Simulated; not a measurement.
The calculation's input:

```
crystal:
  periodic: [false, false, false]
  atoms:
    - { symbol: Ti, position_ang: [0.0, 0.0, 0.0] }
    - { symbol: Cl, position_ang: [0.0, 0.0, 2.72] }
    - { symbol: O, position_ang: [1.8106, 0.0, -0.6394] }
    - { symbol: H, position_ang: [2.1269, -0.9521, -0.756] }
    - { symbol: Cl, position_ang: [-1.1163, 1.9339, -0.7892] }
    - { symbol: F, position_ang: [-0.8619, -1.4933, -0.6094] }
    - { symbol: O, position_ang: [0.8322, 1.9354, 0.7] }
    - { symbol: H, position_ang: [1.6233, 1.7635, 1.304] }
    - { symbol: H, position_ang: [0.5883, 1.3681, 1.9123] }
basis:
  gaussian: { orbitals: def2-SVP }
hamiltonian:
  xc: b3lyp
relax:
  f_tol: 0.15
  max_steps: 25
  restrain:
    - { distance: [0, 6], at: 3.12, k: 30.0 }
    - { distance: [8, 1], at: 2.57, k: 30.0 }
    - { distance: [0, 1], at: 2.37, k: 30.0 }
    - { distance: [8, 6], at: 1.01, k: 30.0 }
output:
  orbitals: {}
```

Run with:

```sh
dft run input.yaml --threads 4 --pin off --max-ram 5120MiB --backend cpu --events-out ev --progress --plain --runs-dir out
```

The fields are those of the run's last geometry, not of the input's.

Not at a stationary point (largest force 1.3 eV/Å).

These are results of RKS B3LYP/def2-SVP, not measurements.

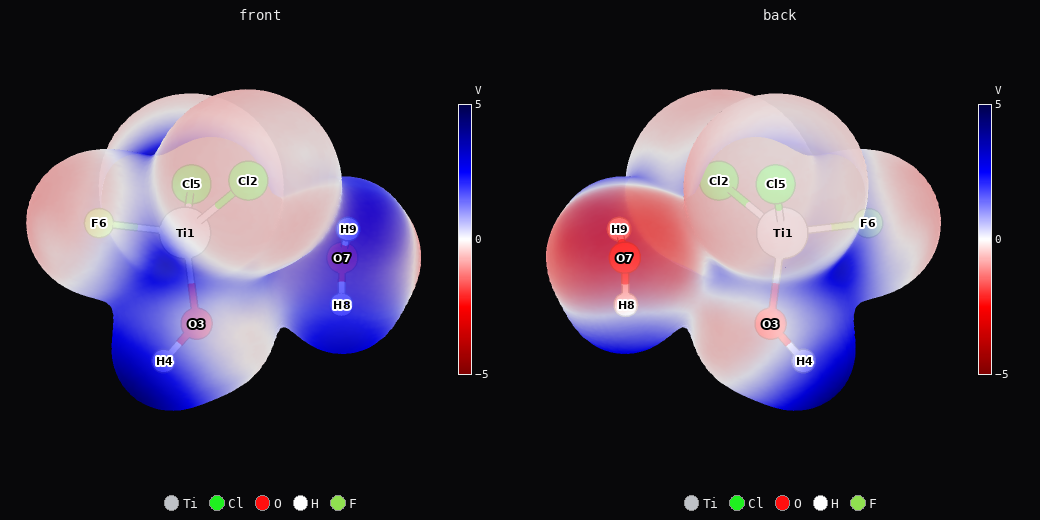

Cl$_{2}$FHOTi···H$_{2}$O. The electrostatic potential painted on the density surface at 0.004 e/bohr³, seen from the front and from behind; the colour scale runs from red (negative) to blue (positive).

> Describe the electrostatic potential map.

The most negative region (about −1.9 V) lies over O7, the most positive (about +4.1 V) over H4. O7 is a likely acceptor of a hydrogen bond.

The B3LYP/def2-SVP relaxation behind this (9 atoms in its input) took 34 s of wall time on 4 threads of Arm Neoverse V1, with a peak memory of 0.36 GiB. The host was shared with other jobs. The program was a development build.
